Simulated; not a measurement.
**The W2NS2 MXene monolayer under a gate**

Wanted: Fermi level and gate voltage of the W2NS2 MXene monolayer as it is charged.

Method: plane-wave DFT, PBEsol-D3(BJ), built-in PAW, in the first sound run; inputs show where later runs differ.

### Step 1. The starting structure

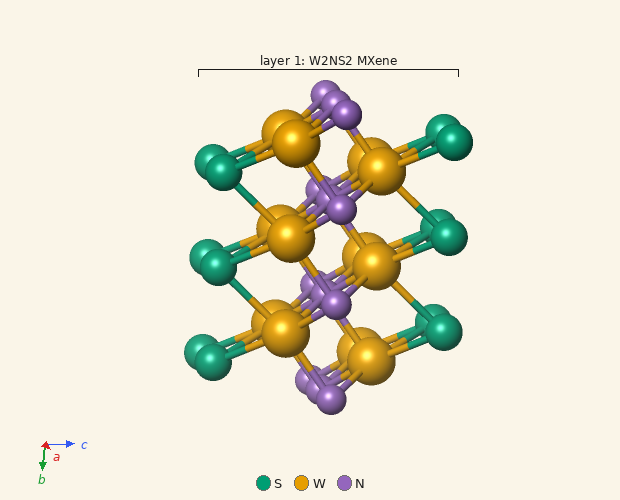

The cell as given, from the side, with the c axis across the page (sulfur teal, tungsten orange, nitrogen purple). 2×3×1 cells are drawn. Some periodic images of atoms are drawn too.

The cell holds 5 atoms: 2 S, 2 W and 1 N. Its edges and angles: a = 3.054 Å, b = 3.054 Å, c = 42.977 Å, α = 90.0°, β = 90.0°, γ = 120.0°. Vacuum lies along c.

### Step 2. Relaxing the slab

The starting cell is a guess, so the in-plane lattice and the atoms are relaxed first, with the slab cut off from its images along the normal.

input.yaml reads:

```yaml
crystal:
  lattice:
    - [3.053908, 0.0, 0.0]
    - [-1.526954, 2.6447619088, 0.0]
    - [0.0, 0.0, 42.9772096949]
  atoms:
    - { symbol: S, position: [0.3333333333, 0.6666666667, 0.4304607054] }
    - { symbol: W, position: [0.6666666667, 0.3333333333, 0.4719620994], spin: 1.0 }
    - { symbol: "N", position: [0.0, 0.0, 0.5] }
    - { symbol: W, position: [0.3333333333, 0.6666666667, 0.5280379006], spin: 1.0 }
    - { symbol: S, position: [0.6666666667, 0.3333333333, 0.5695392946] }
  periodic: [true, true, false]
magnetization:
  spin_polarized: true
kpoints:
  mp_grid: { grid: [12, 12, 1] }
hamiltonian:
  xc: pbesol
  dispersion: d3bj
scf:
  occupations: { method: fermi_dirac, width: 0.05 }
  convergence: { dr2_threshold: 1.0e-09 }
relax:
  f_tol: 0.004
  max_steps: 90
  cell: {}
output:
  write_potential: true
  write_density: true
  volumetric_format: npy
```

On the command line:

```console
dft run input.yaml --threads 4 --pin off --max-ram 12288MiB --backend cpu --events-out ev --progress --plain --runs-dir out
```

Numbers of over 12 decimals in the logs are rounded to 6 here.

Output:

```text
Warning: relax.cell: scf.convergence.dr2_threshold = 1e-9 eV is looser than the 1.95870095071e-10 eV advised for a relaxation that steers and ends on the stress (1e-10 eV for each atom of the cell: 5, times the square of relax.cell.stress_2d_tol = 0.05 N/m over 16.0 Å (the atoms' height at the walk's start and 5 Å past either face), 3.129e-2 GPa, over a crystal's default 0.05). What an SCF threshold leaves in a stress goes as its square root, and in the free energy as the threshold itself, and one threshold admits the most on a small cell: [figures from the program's tests cut] Set scf.convergence.dr2_threshold to 1.95870095071e-10 eV or tighter. [rest of the remark cut]
Engine: dft, aarch64-unknown-linux-gnu
Pseudopotentials: kind: paw
Pseudopotential: S, paw, valence charge 6, recommended cutoff 420 eV (normal), S.paw
Pseudopotential: W, paw, valence charge 14, recommended cutoff 420 eV (normal), W.paw
Pseudopotential: N, paw, valence charge 5, recommended cutoff 420 eV (normal), N.paw
Functional definition: PBEsol
  exchange = pbesol_x
  correlation = pbesol_c
Crystal: 5 atoms, lattice volume = 347.121 Å³
Basis set: ecut = 420 eV, 6731 PW (Γ), exchange–correlation on 48×48×576 points (8 copies of the dense FFT grid, shifted against one another)
Bands: 29, of which v1, the nominal top of the filled ones, is band 23 counted from 1 (22 counted from 0)
Symmetry: 12 space group operations
Space group: P-3m1 (ITA 164), of the structure as read, at distance tolerance 7.0e-5 Å
Magnetic group: BNS 164.85 (UNI 1315), of the structure as read, at distance tolerance 7.0e-5 Å
k-points: 19 of 144
Non-local potential: S, projectors of the file, l = 0: 2, l = 1: 2, l = 2: 2
Non-local potential: W, projectors of the file, l = 0: 3, l = 1: 2, l = 2: 2, l = 3: 1
Non-local potential: N, projectors of the file, l = 0: 2, l = 1: 2, l = 2: 1
PAW form: soft (Blöchl's): semilocal exchange-correlation on the pseudo side does not see the compensation charge
PAW frozen core: S, regenerated for the run's functional, and the local potential with it (the file was generated under x = pbe(κ = 0.804, μ = 0.219515), c = pbe(β = 0.066725))
PAW frozen core: W, regenerated for the run's functional, and the local potential with it (the file was generated under x = pbe(κ = 0.804, μ = 0.219515), c = pbe(β = 0.066725))
PAW frozen core: N, regenerated for the run's functional, and the local potential with it (the file was generated under x = pbe(κ = 0.804, μ = 0.219515), c = pbe(β = 0.066725))
PAW one-centre angular grid: S, 110 points (default); XC on 64 Gauss nodes
PAW one-centre angular grid: W, 590 points (default); XC on 64 Gauss nodes
PAW one-centre angular grid: N, 110 points (default); XC on 64 Gauss nodes
Initial density: superposition of atomic densities (neutral atoms: chi_scale 0, normalization atom)
Starting moments: Σ|m| = 2 μB on 2 of 5 sites
Initial wavefunctions: pseudopotential atomic-orbital guess
Functional: x = pbesol(κ = 0.804, μ = 0.123457), c = pbesol(β = 0.046)
SCF iter   1: F=—  HF=-22665.603955 eV  |F-HF|=—  |Δ(HF+E_count)|=         —  Δρ=2.24e-2 (↑2.24e-2 ↓1.80e-2)  dr2=6.93e0  dr2_m=9.79e-2  M=0.967 μB ∫|m|=1.103 μB  β_m=0.30  ethr=3.10e-3  ⟨swp⟩=16.6  Hψ=9272  notcnv=0
Mixer restart at iter 1: flushing history
preconditioner: auto → LDOS  [metal: Δε(μ)=0.067 eV  Ē_g=9.368 eV  σ=0.050 eV  W_gap=0.32  n_scr=26 (ndim 8)  ℏωp=10.7 eV  f_vac=0.769  D(μ)=2.89/eV (n_scr^D=16)]
spin=Collinear: LDOS preconditioning applied to the charge; magnetization (m = ρ↑ − ρ↓) channel mixes plain (no charge-response kernel on spin).
SCF iter   2: F=—  HF=-22664.735817 eV  |F-HF|=—  |Δ(HF+E_count)|=   8.68e-1  Δρ=1.63e-2 (↑1.63e-2 ↓1.31e-2)  dr2=3.72e0  dr2_m=6.04e-2  M=0.865 μB ∫|m|=0.984 μB  β_m=0.58  ethr=3.10e-3  ⟨swp⟩=3.8  Hψ=2345  notcnv=0  defer=26
SCF iter   3: F=—  HF=-22663.986449 eV  |F-HF|=—  |Δ(HF+E_count)|=   7.49e-1  Δρ=3.63e-3 (↑3.63e-3 ↓3.33e-3)  dr2=2.25e-1  dr2_m=1.28e-2  M=0.506 μB ∫|m|=0.577 μB  β_m=0.56  ethr=3.10e-3  ⟨swp⟩=3.9  Hψ=2559  notcnv=0  defer=26
SCF iter   4: F=—  HF=-22664.037985 eV  |F-HF|=—  |Δ(HF+E_count)|=         —  Δρ=3.04e-3 (↑2.55e-3 ↓3.04e-3)  dr2=1.83e-2  dr2_m=2.19e-2  M=0.146 μB ∫|m|=0.185 μB  β_m=0.56  ethr=5.00e-4  ⟨swp⟩=3.8  Hψ=2914  notcnv=0  defer=19
SCF iter   5: F=—  HF=-22664.037618 eV  |F-HF|=—  |Δ(HF+E_count)|=   3.67e-4  Δρ=1.63e-3 (↑1.50e-3 ↓1.63e-3)  dr2=3.34e-3  dr2_m=7.38e-3  M=0.091 μB ∫|m|=0.115 μB  β_m=0.78  ethr=4.06e-5  ⟨swp⟩=3.6  Hψ=2785  notcnv=0  defer=19
SCF iter   6: F=—  HF=-22664.038446 eV  |F-HF|=—  |Δ(HF+E_count)|=   8.28e-4  Δρ=8.15e-4 (↑6.39e-4 ↓8.15e-4)  dr2=1.28e-3  dr2_m=1.47e-3  M=0.041 μB ∫|m|=0.051 μB  β_m=0.79  ethr=7.42e-6  ⟨swp⟩=3.5  Hψ=2541  notcnv=0  defer=19
SCF iter   7: F=—  HF=-22664.038436 eV  |F-HF|=—  |Δ(HF+E_count)|=   1.02e-5  Δρ=1.89e-4 (↑1.73e-4 ↓1.89e-4)  dr2=4.73e-5  dr2_m=9.65e-5  M=0.011 μB ∫|m|=0.014 μB  β_m=0.85  ethr=2.85e-6  ⟨swp⟩=3.4  Hψ=2495  notcnv=0  defer=19
SCF iter   8: F=—  HF=-22664.038462 eV  |F-HF|=—  |Δ(HF+E_count)|=   2.59e-5  Δρ=2.79e-5 (↑2.79e-5 ↓2.74e-5)  dr2=1.74e-6  dr2_m=2.13e-6  M=0.002 μB ∫|m|=0.002 μB  β_m=0.85  ethr=1.05e-7  ⟨swp⟩=3.8  Hψ=2917  notcnv=0  defer=19
SCF iter   9: F=—  HF=-22664.038465 eV  |F-HF|=—  |Δ(HF+E_count)|=   3.05e-6  Δρ=4.89e-6 (↑4.29e-6 ↓4.89e-6)  dr2=9.54e-8  dr2_m=4.36e-8  M=0.000 μB ∫|m|=0.000 μB  β_m=0.91  ethr=3.86e-9  ⟨swp⟩=3.8  Hψ=2988  notcnv=0  defer=19
SCF iter  10: F=—  HF=-22664.038465 eV  |F-HF|=—  |Δ(HF+E_count)|=   3.19e-7  Δρ=1.75e-6 (↑1.75e-6 ↓1.23e-6)  dr2=5.86e-9  dr2_m=6.22e-9  M=0.000 μB ∫|m|=0.000 μB  β_m=0.95  ethr=2.12e-10  ⟨swp⟩=3.6  Hψ=2674  notcnv=0  defer=19
SCF iter  11: F=—  HF=-22664.038465 eV  |F-HF|=—  |Δ(HF+E_count)|=   2.85e-8  Δρ=3.31e-7 (↑2.58e-7 ↓3.31e-7)  dr2=6.53e-10  dr2_m=1.79e-10  M=0.000 μB ∫|m|=0.000 μB  β_m=0.93  ethr=1.30e-11  ⟨swp⟩=4.1  Hψ=2976  notcnv=0  defer=19
SCF iter  12: F=-22664.038465 eV  HF=-22664.038465 eV  |F-HF|=1.24e-10  |Δ(HF+E_count)|=   2.34e-9  Δρ=5.84e-8 (↑5.84e-8 ↓3.29e-8)  dr2=5.40e-11  dr2_m=3.44e-12  M=0.000 μB ∫|m|=0.000 μB  ethr=1.45e-12  ⟨swp⟩=9.8  Hψ=9898  notcnv=0
WARN: the starting moments were not kept: the SCF closed with an absolute magnetisation of 2.6e-6 μB, where they sum to 2 μB in size (2 sites). That is at most 0.1 of that sum. Measured as dr2_m measures the in/out step, that magnetisation stands 8.2e-13 eV from none, at or under the dr2_threshold of 1.0e-9 eV: it is no larger than a step whose dr2_m would equal this threshold. The system may hold no moment; this SCF [...]
[...]
relax step   7: F+E_penalty+E_count = -22664.72045339 eV  Δ(F+E_penalty+E_count) = -5.375e-6 eV  max|allowed force component| = 2.741e-4 eV/Å  Δτ_max = 0.0002 Å  P = +0.001 N/m  Ω = 324.307 Å³  energy of the carried Pulay correction = +5.129e-3 eV  fix = [c, alpha, beta]  reactions: c +0.000 N/m  (4 SCF iters, accepted)
[...]
relax step   8: F+E_penalty+E_count = -22664.71680396 eV  Δ(F+E_penalty+E_count) = +3.649e-3 eV  max|allowed force component| = 4.065e-4 eV/Å  Δτ_max = 0.0000 Å  P = -0.082 N/m  Ω = 324.307 Å³  fix = [c, alpha, beta]  reactions: c -0.000 N/m  stress off target by 8.23e-2 N/m on what of the cell is left free  SCF on the basis re-selected at this cell (its energy is not comparable with the rows above)  (6 SCF iters)
[...]
relax step   9: F+E_penalty+E_count = -22664.71686593 eV  Δ(F+E_penalty+E_count) = -6.197e-5 eV  max|allowed force component| = 1.370e-4 eV/Å  Δτ_max = 0.0011 Å  P = -0.003 N/m  Ω = 324.097 Å³  energy of the carried Pulay correction = +4.819e-5 eV  fix = [c, alpha, beta]  reactions: c -0.000 N/m  (6 SCF iters, accepted)
iter 1 solved again at ethr=2.82e-7 eV; its pass at ethr=3.10e-3 eV (dr2=1.27e-4 eV) is discarded
SCF iter   1: F=—  HF=-22664.716643 eV  |F-HF|=—  |Δ(HF+E_count)|=         —  Δρ=8.67e-7 (↑8.34e-7 ↓8.67e-7)  dr2=4.29e-9  dr2_m=2.01e-11  M=0.000 μB ∫|m|=0.000 μB  β_m=0.65  ethr=2.82e-7  ⟨swp⟩=7.3  Hψ=15662  notcnv=0
eigensolver tolerance schedule: the retry pair's looser diagonalisation over-reported the residual by 29523.70 of it (diagonalisation noise at an unbounded share of the residual, at the tolerance the schedule requests for it); recorded, not acted on — ethr = c·dr2/N_el stays at c = 1.0e-1
preconditioner: auto → LDOS  [metal: Δε(μ)=0.044 eV  Ē_g=9.034 eV  σ=0.050 eV  W_gap=0.21  n_scr=22 (ndim 8)  ℏωp=11.1 eV  f_vac=0.769  D(μ)=2.33/eV (n_scr^D=14)]
spin=Collinear: LDOS preconditioning applied to the charge; magnetization (m = ρ↑ − ρ↓) channel mixes plain (no charge-response kernel on spin).
SCF iter   2: F=—  HF=-22664.716807 eV  |F-HF|=—  |Δ(HF+E_count)|=   1.64e-4  Δρ=4.90e-7 (↑4.90e-7 ↓4.75e-7)  dr2=3.48e-9  dr2_m=5.12e-12  M=0.000 μB ∫|m|=0.000 μB  β_m=0.35  ethr=9.54e-12  ⟨swp⟩=8.3  Hψ=6027  notcnv=0
SCF iter   3: F=—  HF=-22664.716807 eV  |F-HF|=—  |Δ(HF+E_count)|=   3.53e-9  Δρ=3.41e-7 (↑3.41e-7 ↓3.26e-7)  dr2=6.47e-10  dr2_m=5.03e-12  M=0.000 μB ∫|m|=0.000 μB  β_m=0.68  ethr=7.74e-12  ⟨swp⟩=3.3  Hψ=1978  notcnv=0
SCF iter   4: F=-22664.716807 eV  HF=-22664.716807 eV  |F-HF|=2.55e-10  |Δ(HF+E_count)|=  4.69e-10  Δρ=1.21e-7 (↑1.15e-7 ↓1.21e-7)  dr2=1.14e-10  dr2_m=6.46e-13  M=0.000 μB ∫|m|=0.000 μB  ethr=1.44e-12  ⟨swp⟩=15.8  Hψ=11123  notcnv=0
the starting moments were not kept: the SCF closed with an absolute magnetisation of 1.6e-6 μB, where they sum to 2 μB in size (2 sites). That is at most 0.1 of that sum. Measured as dr2_m measures the in/out step, that magnetisation stands 2.4e-13 eV from none, at or under the dr2_threshold of 1.0e-9 eV: it is no larger than a step whose dr2_m would equal this threshold.
SCF 10 converged in 4 iterations: F = -22664.716807 eV  dr2 = 1.14e-10
relax step  10: F+E_penalty+E_count = -22664.71680736 eV  Δ(F+E_penalty+E_count) = +5.858e-5 eV  max|allowed force component| = 1.440e-4 eV/Å  Δτ_max = 0.0000 Å  P = -0.004 N/m  Ω = 324.097 Å³  fix = [c, alpha, beta]  reactions: c -0.000 N/m  stress off target by 4.09e-3 N/m on what of the cell is left free  SCF on the basis re-selected at this cell (its energy is not comparable with the rows above)  (4 SCF iters)
basis re-selected at this cell: Δ(F+E_penalty+E_count) = +5.858e-5 eV, ΔP = -0.001 N/m vs the last step (what re-selecting the basis moved, of the pressure what is left beyond the Pulay correction that the steps carried, after the strain that the cell walked since its last selection, with what the two solves' SCF thresholds leave and, on support functions, any second-order correction that the steps lacked; it is no m [...]
WARN: The input density's exchange-correlation potential varies sharply where the density is thin. Do not read a vacuum level from v_tot or v_xc, or from such a field of the output density. On a cell that repeats whose density bears no net charge and no dipole along the vacuum's axis use v_es (v_loc + v_h of the components); under efield.dipole_correction with no amplitude use v_es + v_field, which holds any external [...]
SCF converged after 4 iterations
Magnetization: 0.0000 μB (22.5000 up, 22.5000 down)
Absolute magnetization: 0.0000 μB (∫|ρ↑−ρ↓|, with the PAW one-centre terms)
Spin contamination: 0.0000 ħ² per cell (⟨S²⟩ above its minimum at these occupations)
Per-site moments (μB) at R_I (Å): [(-1.1785254932362598e-7, 0.982329), (3.636127202193256e-7, 0.911377), (1.5443700663861764e-8, 0.911377), (3.636127202406489e-7, 0.911377), (-1.1785254930614724e-7, 0.982329)]
Free energy (F): -22664.716807 eV
Harris-Foulkes:  -22664.716807 eV  (|F-HF|=2.55e-10)
Internal energy: -22664.697919 eV  (E = F + TS)
E sigma→0 (E₀):  -22664.707363 eV
Entropy (-TS):   -0.018888 eV (-3.778 meV/atom)
Fermi energy:    -4.994220 eV
--- Per-component energies (eV) ---
  E_band       = -1182.616283
  E_kinetic    = 1254.805817
  E_local      = -206965.140717  (includes V_loc(G=0)·N_el)
  E_nonlocal   = 109.994456
  E_hartree    = 102717.028184
  E_xc         = -785.337713
  E_vxc        = -732.150082  (∫ρ·V_xc dr)
  E_paw        = -18163.394157  (= ΣΔE_a)
  E_vpaw       = -284.183082  (= ΣTr[D̂ρ^β])
  E_aug_tail   = -0.000037  (compensation charges beyond the density's cutoff)
  E_ewald      = 99168.395940
  E_disp       = -1.645273  (pairwise vdW)
  E_core_change = 0.595582  (= ΣΔE_core)
  E_smearing   = -0.018888  (= −TS)
  E_closure    = 0.000000  (closes the sum)
  Σ components = -22664.716807   (vs F -22664.716807, Δ=0.00e0)
--- Forces (eV/Å), atoms counted from 1 ---
  atom   1  S      0.00000000    -0.00000000    -0.00014402
  atom   2  W      0.00000000     0.00000000    -0.00008581
  atom   3  N     -0.00000000    -0.00000000     0.00000000
  atom   4  W      0.00000000    -0.00000000     0.00008581
  atom   5  S     -0.00000000     0.00000000     0.00014402
  max |Σ_I F_I| component: 4.63e-18 eV/Å
--- 2D stress c σ (N/m, compression-positive) ---
       -0.004091       0.000000      -0.000000
        0.000000      -0.004091       0.000000
       -0.000000       0.000000      -0.000000
  P = ½ c Tr σ = -0.0041 N/m
--- Band table (eV; the first three rows and the last of 38) ---
  k-point 0 ↑: bands = [... 19 lower, -5.6473, -5.6252, -5.6252, -5.5730, -5.5730, -4.7486, -4.7486, -2.1434, ... 2 higher]
  k-point 1 ↑: bands = [... 19 lower, -6.6996, -6.4053, -5.4927, -5.2007, -4.8855, -4.7904, -4.6793, -2.4473, ... 2 higher]
  k-point 2 ↑: bands = [... 19 lower, -7.0516, -6.8585, -6.1132, -5.2496, -5.0233, -4.2508, -3.8426, -2.5094, ... 2 higher]
  k-point 18 ↓: bands = [... 19 lower, -9.2594, -5.2599, -4.7040, -4.7040, -4.1957, -3.1592, -3.1592, -2.2246, ... 2 higher]
  the weakly bound empty levels are not read free of the cell's end (no_gap_told)
--- Relaxed structure (8 steps of the walk, 8 accepted, 2 SCFs on fresh bases) ---
  F+E_penalty+E_count = -22664.71680736 eV   max|allowed force component| = 1.440e-4 eV/Å   (the final SCF, on the basis selected at the relaxed cell)
  cell:  # Å, volume = 324.0972 Å³
    - [2.950892, 0, 0]
    - [-1.475446, 2.555547, 0]
    - [0, 0, 42.9772096949]
  atoms:
    - { symbol: S, position: [0.333333, 0.666667, 0.428553] }
    - { symbol: W, position: [0.666667, 0.333333, 0.467268] }
    - { symbol: N, position: [0, 0, 0.500000] }
    - { symbol: W, position: [0.333333, 0.666667, 0.532732] }
    - { symbol: S, position: [0.666667, 0.333333, 0.571447] }
```

Run time: 1.8 min. Hardware: 4 threads of Arm Neoverse V1, shared host; peak memory 0.92 GiB; 6.4 min of CPU time.

Step by step:

```csv
step,energy less that of the first step (eV),largest force component (eV/Å),volume (Å³)
1,0.0000,3.1526,347.12
2,-0.4587,0.9840,344.77
3,-0.6285,0.0606,338.93
4,-0.6599,0.5789,320.00
5,-0.6806,0.1618,325.25
6,-0.6820,0.0049,324.33
7,-0.6820,0.0003,324.31
8*,-0.6783,0.0004,324.31
9,-0.6784,0.0001,324.10
10*,-0.6783,0.0001,324.10
```

Relaxation steps marked * repeat the geometry before them on a plane-wave basis chosen anew for their cell, so energy and pressure can jump there.

Forces are held to the 12 operations that the run works with; a distortion that breaks them can't arise in this run.

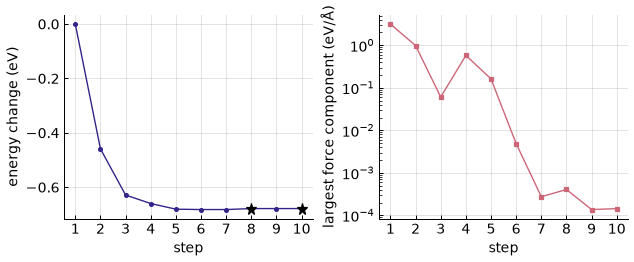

Energy and largest force along the relaxation. Stars mark steps on a basis chosen anew.

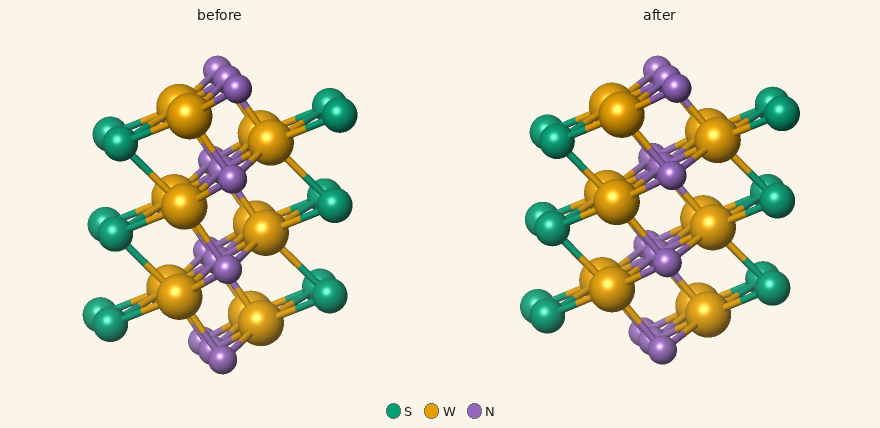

Before and after, at one scale.

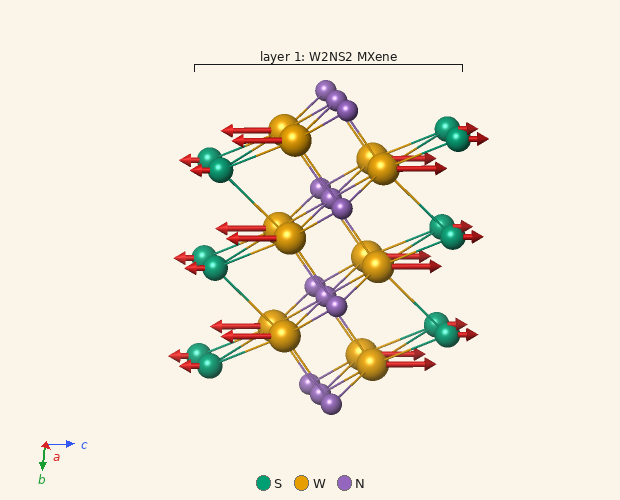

Displacements in the relaxation, exaggerated, measured against the changing cell; the longest in the cell stands for 0.20 Å. 2×3×1 cells are drawn. Some periodic images of atoms are drawn too.

```csv
cell as run,before,after,change
a (Å),3.054,2.951,-3.4 %
b (Å),3.054,2.951,-3.4 %
```

The atoms that moved most (Å, along periodic axes as changes of fractional coordinates times the final cell, across vacuum about the mean position):

```csv
atom,dx,dy,dz,length
W2,0.000,0.000,-0.202,0.202
W4,0.000,0.000,0.202,0.202
S1,0.000,0.000,-0.082,0.082
S5,0.000,0.000,0.082,0.082
```

Final coordinates:

```xyz
5
Lattice="2.9509 0.0000 0.0000 -1.4754 2.5555 0.0000 0.0000 0.0000 42.9772" Properties=species:S:1:pos:R:3
S     0.0000    1.7037   18.4180
W     1.4754    0.8518   20.0819
N     0.0000    0.0000   21.4886
W     0.0000    1.7037   22.8953
S     1.4754    0.8518   24.5592
```

This step gave:

```yaml
energy_at_zero_smearing: -22664.7074 eV
```

The lattice constant a goes from 3.054 to 2.951 Å.

(Continued in part 2 of 3.)

[Logs are printed without paths, hosts, clocks, repeated set-up lines and the standing remarks that a program may print on its own settings, such as how far it seeks lower states.]

[Hosts, paths, dates, database ids (printed as entryN), source tags and the programs' standing remarks are cut or masked in the printed files.]

[Maps of the electrostatic potential energy from the program leave out the sawtooth potential of an applied field or a dipole correction, so their vacuum need not be flat; planar profiles and work functions include it.]
